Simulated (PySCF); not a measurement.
**Core-level calculation of C2H4N2O2Si**

- system: C2H4N2O2Si
- method: delta-SCF UKS HF, pcX-2 on the ionised atom, pcseg-1 elsewhere, spin-free X2C (PySCF 2.14.0)

The run did not end well. Figures and captions count atoms from 1; the log counts them from 0 in places.

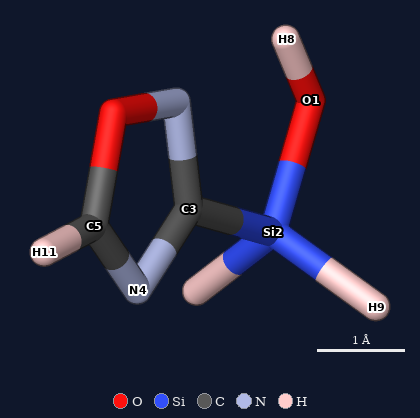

Fig. 1: The input geometry (stick view, seen at a tilt; atoms are numbered from 1 in the order of the input).

## Input
```
{"job": {"kind": "xps", "xc": "HF"}, "charge": 0, "multiplicity": 1}
O     -1.893755    -0.718537     1.275678
Si    -1.281985     0.245776     0.073053
C      0.579481    -0.084674     0.074885
N      1.550870     0.456141    -0.737782
C      2.620256    -0.114916    -0.293034
O      2.402841    -0.953968     0.713080
N      1.054593    -0.931104     0.952076
H     -1.219190    -1.232142     1.737899
H     -1.515543     1.690407     0.344485
H     -1.839267    -0.112114    -1.259351
H      3.649915     0.002556    -0.630742
```

The first line tells a small driver script what to run in PySCF; the rest is the geometry in Å.

Machine: 1 CPU thread, shared host.

Command:
```bash
OMP_NUM_THREADS=1 python <driver script> task.json out
```

## Log
```
ground state, core basis on atom 0 (O), 153 functions
  cycle   1  E = -626.12326076  |g| = 7.89e-01
  cycle   2  E = -626.24302411  |g| = 4.27e-01
  cycle   3  E = -626.27668990  |g| = 8.38e-02
  cycle   4  E = -626.27869382  |g| = 2.54e-02
  cycle   5  E = -626.27891092  |g| = 8.42e-03
  cycle   6  E = -626.27893660  |g| = 3.50e-03
  cycle   7  E = -626.27894455  |g| = 1.65e-03
  cycle   8  E = -626.27894709  |g| = 6.52e-04
  cycle   9  E = -626.27894750  |g| = 2.12e-04
  E(ground) = -626.27894750 Eh
hole in O 1s of atom 0
  cycle   1  E = -605.70116830  |g| = 2.20e+00
[... 361 cycles left out ...]
  cycle   3  E = -611.31017766  |g| = 1.75e-01
  cycle   4  E = -611.32337429  |g| = 4.91e-02
  cycle   5  E = -611.32512557  |g| = 2.49e-02
  cycle   6  E = -611.32599345  |g| = 1.33e-02
  cycle   7  E = -611.32636316  |g| = 7.89e-03
  cycle   8  E = -611.32651882  |g| = 5.21e-03
  cycle   9  E = -611.32659939  |g| = 3.04e-03
  cycle  10  E = -611.32663133  |g| = 1.19e-03
  cycle  11  E = -611.32663605  |g| = 5.72e-04
  cycle  12  E = -611.32663701  |g| = 3.69e-04
  E(ion) = -611.32663701 Eh   <S^2> = 0.8095   hole on atom = 1.000   binding energy = 406.474 eV
```

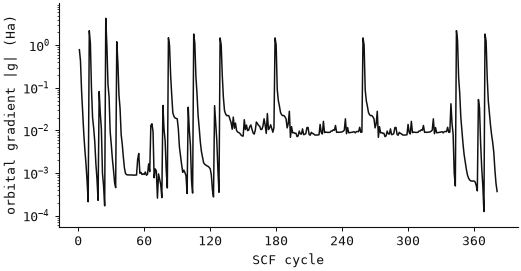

Fig. 2: Convergence of the self-consistent field: orbital gradient |g| against the SCF cycle. All cycles printed in the log are drawn one after another.

## Outcome

```tsv
quantity	value
outcome	not converged
wall time	2 min
peak memory	0.63 GiB
```

The run did not converge. At least one of its steps failed, so the values that rest on that step are not results. The core-hole state is spin-contaminated. Checks after the run noted: C1s on atom 4: valence filled by overlap, may be an excited ion; C1s on atom 4: not converged or hole moved.

Hardware: one thread of Arm Neoverse V1. The machine was shared with other jobs.
